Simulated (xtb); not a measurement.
# C3H3F3O2 (methyl trifluoroacetate) at GFN2-xTB

Aim: the harmonic vibrations of C3H3F3O2 (methyl trifluoroacetate). 

The calculation is run with xtb 6.7.1 later snapshot.

6 further runs of the same task are left out: 6 set aside as unsound or not needed.

### 1 The molecule

C3H3F3O2 has 11 atoms, charge 0, and is taken as a singlet. As SMILES, `COC(=O)C(F)(F)F`. Geometry: optimised at GFN2-xTB. This is one conformer, not always the lowest.

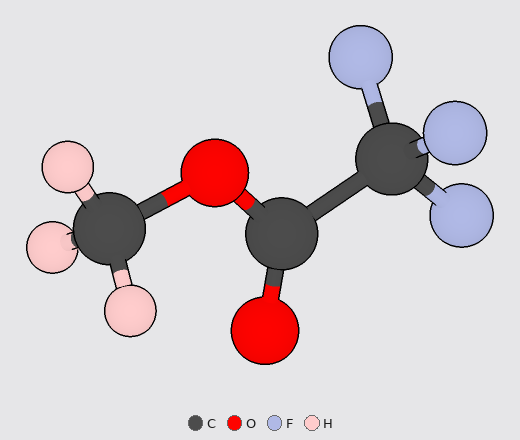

Viewed from a chosen angle; carbon dark grey, oxygen red, fluorine light blue, hydrogen pink.

### 2 Vibrational wavenumbers at GFN2-xTB

input.inp

```
$hess
   step=0.0002
$end
```

mol.xyz

```xyz
11

C      0.98742    -1.39743     0.80780
O      0.05513    -0.32567     0.65412
C     -0.01155     0.22699    -0.53623
O      0.61685    -0.05926    -1.50990
C     -1.07316     1.36818    -0.50626
F     -0.73409     2.31776     0.37352
F     -1.20367     1.94653    -1.69631
F     -2.27420     0.90183    -0.14572
H      0.92314    -1.70048     1.84887
H      1.99420    -1.05566     0.56363
H      0.71992    -2.22278     0.14650
```

Command:

```
xtb mol.xyz --hess --gfn 2 -I input.inp -P 1 > out.txt 2> xtb.err
```

Log:

```text
* xtb version 6.7.1
[...]
          :  # basis functions                  35          :
[...]
          :  # electrons                        48          :
[...]
          :  Hamiltonian                  GFN2-xTB          :
[...]
          :  net charge                          0          :
          :  unpaired electrons                  0          :
[...]
   *** convergence criteria satisfied after 10 iterations ***
[...]
         ::                     SUMMARY                     ::
         :::::::::::::::::::::::::::::::::::::::::::::::::::::
         :: total energy             -30.277881172207 Eh    ::
         :: gradient norm              0.000064845251 Eh/a0 ::
         :: HOMO-LUMO gap              4.809282972878 eV    ::
         ::.................................................::
         :: SCC energy               -30.436676649985 Eh    ::
         :: -> isotropic ES            0.075151301889 Eh    ::
         :: -> anisotropic ES          0.004002993425 Eh    ::
         :: -> anisotropic XC         -0.021023565185 Eh    ::
         :: -> dispersion             -0.005896931342 Eh    ::
         :: repulsion energy           0.158795477778 Eh    ::
         :: add. restraining           0.000000000000 Eh    ::
         :: total charge               0.000000000000 e     ::
         :::::::::::::::::::::::::::::::::::::::::::::::::::::
[...]
        24        2.0000           -0.4729989             -12.8710 (HOMO)
        25                         -0.2962610              -8.0617 (LUMO)
[...]
     #   Z          covCN         q      C6AA      α(0)
     1   6          3.660     0.018    20.554     6.506
     2   8          1.704    -0.214    17.553     5.657
     3   6          2.722     0.343    21.171     7.532
     4   8          0.856    -0.333    20.385     6.053
     5   6          3.325     0.464    17.728     6.691
     6   9          0.790    -0.184    11.075     3.931
     7   9          0.790    -0.174    10.968     3.912
     8   9          0.790    -0.184    11.074     3.931
     9   1          0.925     0.096     1.820     2.110
    10   1          0.924     0.084     1.938     2.177
    11   1          0.924     0.084     1.940     2.178
[...]
molecular dipole:
Molecule has no symmetry elements
It seems to be the C1 point group
                 x           y           z       tot (Debye)
 q only:        0.716      -1.121       0.848
[...]
          | TOTAL ENERGY              -30.277881172229 Eh   |
          | TOTAL ENTHALPY            -30.205328674944 Eh   |
          | TOTAL FREE ENERGY         -30.248244505562 Eh   |
          | GRADIENT NORM               0.000064799918 Eh/α |
[...]
```

Standard error:

```text
normal termination of xtb
```

Run time: 0.28 s. Hardware: 1 thread of Arm Neoverse V1, shared host.

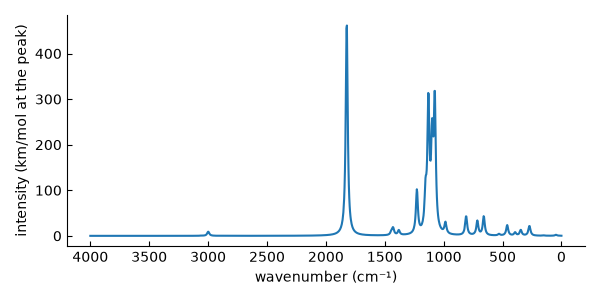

Harmonic infrared spectrum, unscaled, lines broadened by 10 cm⁻¹.

### 3 Results

At GFN2-xTB:

```
                      quantity          value
                  total energy   -30.27788 Eh
                 dipole moment         4.08 D
                   HOMO energy      -12.87 eV
                   LUMO energy       -8.06 eV
                 HOMO–LUMO gap        4.81 eV
             dispersion energy  -15.48 kJ/mol
mean polarisability (D4 model)     50.7 bohr³
    lowest harmonic wavenumber        46 cm⁻¹
   highest harmonic wavenumber      3058 cm⁻¹
             zero-point energy   166.1 kJ/mol
```

What this shows: All 27 modes are real, so the shape is a minimum at this level.
